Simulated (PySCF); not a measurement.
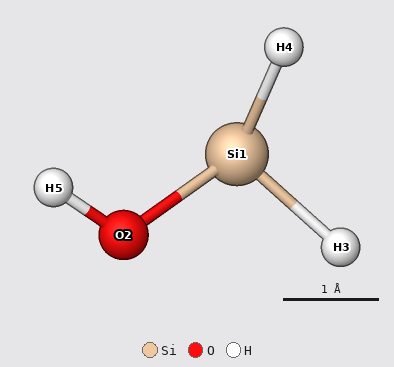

Figure 1. The structure (ball-and-stick view, seen at a tilt; atoms are numbered from 1 in the order of the input). Bond lengths as drawn: H–O 0.96 Å, H–Si 1.49 to 1.50 Å and O–Si 1.65 Å.

# Single-point calculation of SiH3O

- system: SiH3O, multiplicity 2
- method: PBE0/def2-SVPD, UKS (PySCF 2.14.0)

The geometry was optimised with PBE0-D4/def2-TZVP.

### The input (input.py)
```python
from pyscf import gto, dft

system = gto.M(
    atom='start.xyz',
    spin=1,
    basis='def2-svpd',
    verbose=3,
    charge=0,
    max_memory=1860,
)

ks = dft.UKS(system, xc='pbe0')
ks.grids.level = 5
ks.conv_tol = 1e-10
ks.kernel()
if not ks.converged:
    ks = ks.newton().run(ks.mo_coeff, ks.mo_occ)

energy = ks.e_tot
print(f'total energy: {energy:.8f} hartree')
```

### File start.xyz
```
5
H3OSi
Si     0.048502     0.410612     0.070539
O      1.275572    -0.689203     0.193216
H      0.513700     1.420722    -0.917437
H     -0.231917     1.059048     1.390613
H      1.203328    -1.352765     0.881077
```

Run on 1 thread of Arm Neoverse V1, 112 GiB of memory available, shared host.

Launch command:
```bash
OMP_NUM_THREADS=1 python input.py
```

### Log
```
[file] SyntaxWarning: invalid escape sequence '\W'
  S = {(paw_set(r)[0], bool(re.search(r"spin_orbit\W+true|paw_fr", str((r.get("files") or {}).get("input") or "")) or re.search("(?i)spin.orbit\W+(value\W+)?(true|yes)|value\W+spin-orbit", json.dumps(r.get("inputs"), default=str)))) for r in records}

WARN: HOMO -0.16676102233736 >= LUMO -0.166761022337361

converged SCF energy = -366.150113811258  <S^2> = 0.75197477  2S+1 = 2.0019738
total energy: -366.15011381 hartree
```

### Results in brief

| quantity | value |
| --- | --- |
| outcome | converged |
| total energy | −366.150114 hartree |
| basis functions | 71 |
| ⟨S²⟩ | 0.752 |
| dipole moment | 1.29 D |
| wall time | 13 s |
| peak memory | 0.36 GiB |
